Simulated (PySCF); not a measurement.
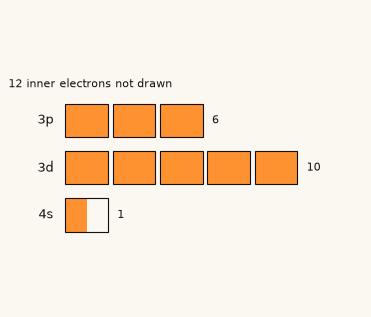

Fig. 1: The outer shells of the nominal configuration: a box for each of the 2l + 1 orbitals, shaded by the share of the shell that is filled, with the electron count at the right.

# Ge³⁺: atomic calculation

Ge³⁺, configuration 1s2 2s2 2p6 3s2 3p6 3d10 4s1, multiplicity 2. Computed at this level: unrestricted M06-L, 6-31G*, non-relativistic, point nucleus (PySCF).

## The input
```python
from pyscf import gto, scf, dft, mp, cc
import basis_set_exchange as bse
mol = gto.M(atom="Ge 0 0 0", charge=3, spin=1, symmetry="D2h",
            basis=gto.basis.parse(bse.get_basis("6-31G*", elements=["Ge"], fmt="nwchem", header=False)))
mf = dft.UKS(mol, xc="M06L")
mf.irrep_nelec = {'Ag': (6, 5), 'B1g': (1, 1), 'B2g': (1, 1), 'B3g': (1, 1), 'B1u': (2, 2), 'B2u': (2, 2), 'B3u': (2, 2)}
mf.kernel()
```

The script is an equivalent of what the driver set up; the driver computed the properties (radii, ⟨L²⟩, response) afterwards. It also set what the script leaves out: max_cycle = 50, level_shift = 0.1, guess = atom. It held the occupations shell by shell, which the script's counts by irreducible representation don't always enforce.

The run was one of a batch that the task file lists, launched with:
```bash
OMP_NUM_THREADS=1 python <driver script> TASK.json OUT
```

## Output (extracts)
```
damping factor = 0
level_shift factor = 0.1
DIIS = <class 'pyscf.scf.diis.CDIIS'>
diis_start_cycle = 1
diis_space = 10
diis_damp = 0
SCF conv_tol = 1e-09
SCF conv_tol_grad = None
number electrons alpha = 15  beta = 14
irrep_nelec {'Ag': (6, 5), 'B1g': (1, 1), 'B2g': (1, 1), 'B3g': (1, 1), 'B1u': (2, 2), 'B2u': (2, 2), 'B3u': (2, 2)}
XC functionals = M06L
    Y. Zhao and D. G. Truhlar.,  J. Chem. Phys. 125, 194101 (2006)
    Y. Zhao and D. G. Truhlar.,  J. Chem. Phys. 125, 194101 (2006)
    Y. Zhao and D. G. Truhlar.,  Theor. Chem. Acc. 120, 215 (2008)
alpha HOMO (Ag) = -0.449718121723624  LUMO (B2u) = -0.0938903905131116

WARN: HOMO -0.449718121723624 >= LUMO -0.449718121723624

cycle= 1 E= -2074.42235927934  delta_E=  2.1  |g|= 0.318  |ddm|= 1.12
alpha HOMO (Ag) = -1.51284724821857  LUMO (B2u) = -1.03373923639995
  HOMO = -1.51284724822  LUMO = -1.3512374613  gap/eV = 4.39763
cycle= 2 E= -2074.46119520714  delta_E= -0.0388  |g|= 0.28  |ddm|= 0.79
alpha HOMO (Ag) = -1.49182580592226  LUMO (B1u) = -1.01277424356885
  HOMO = -1.49182580592  LUMO = -1.29856984362  gap/eV = 5.25876
cycle= 3 E= -2074.47222212756  delta_E= -0.011  |g|= 0.00579  |ddm|= 0.088
alpha HOMO (Ag) = -1.47898454149506  LUMO (B2u) = -1.00009693519492
  HOMO = -1.4789845415  LUMO = -1.27293005009  gap/eV = 5.60703
cycle= 4 E= -2074.47223750133  delta_E= -1.54e-05  |g|= 0.00142  |ddm|= 0.00929
alpha HOMO (Ag) = -1.47897889995555  LUMO (B1u) = -1.00001965643102
  HOMO = -1.47897889996  LUMO = -1.27345206344  gap/eV = 5.59267
cycle= 5 E= -2074.47223788273  delta_E= -3.81e-07  |g|= 6.59e-05  |ddm|= 0.00151
alpha HOMO (Ag) = -1.47898594371209  LUMO (B1u) = -1.00002519179532
  HOMO = -1.47898594371  LUMO = -1.27350413325  gap/eV = 5.59144
cycle= 6 E= -2074.47223788454  delta_E= -1.8e-09  |g|= 3.29e-06  |ddm|= 0.000155
alpha HOMO (Ag) = -1.47898590133642  LUMO (B1u) = -1.00002513479165
  HOMO = -1.47898590134  LUMO = -1.27350414722  gap/eV = 5.59144
cycle= 7 E= -2074.47223788455  delta_E= -1.23e-11  |g|= 3.56e-07  |ddm|= 1.6e-05
converged SCF energy = -2074.47223788455  <S^2> = 0.75049209  2S+1 = 2.000492
```

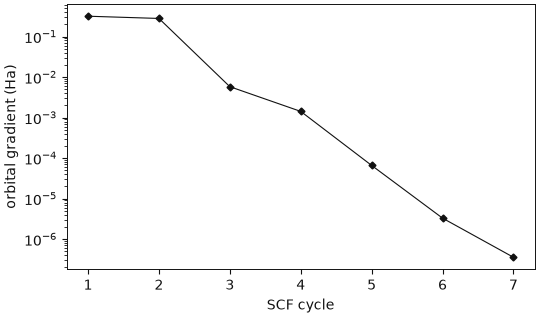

Fig. 2: Convergence: orbital gradient against the SCF cycle. The residual falls at every step. It goes from 0.32 to 3.6×10⁻⁷ in 7 steps.

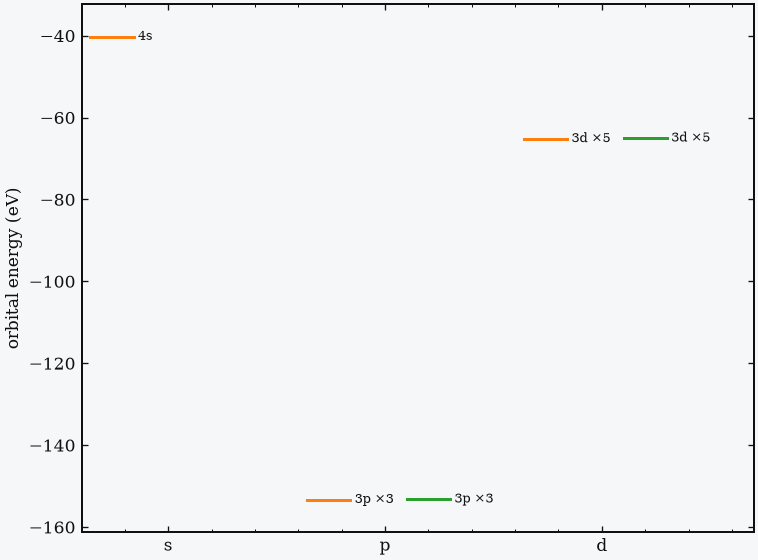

Fig. 3: Orbital energies of the mean field, from the top down to −153.3 eV, by angular momentum, α spin at the left of each column and β at the right; ×n counts the orbitals under one label. The highest filled orbital is 4s α at −40.2 eV, the lowest empty one s β at −34.7 eV.

## Summary

```tsv
quantity	value
outcome	converged
total energy	−2074.4722 hartree
kinetic energy	2071.6620 hartree
⟨S²⟩	0.750
SCF iterations	7
hardware	1 thread of Arm Neoverse N1, 15 GiB of memory available, shared host
wall time	1.3 s
```

## Remarks

Caveats: level shift left on, which raises the virtual orbital energies.
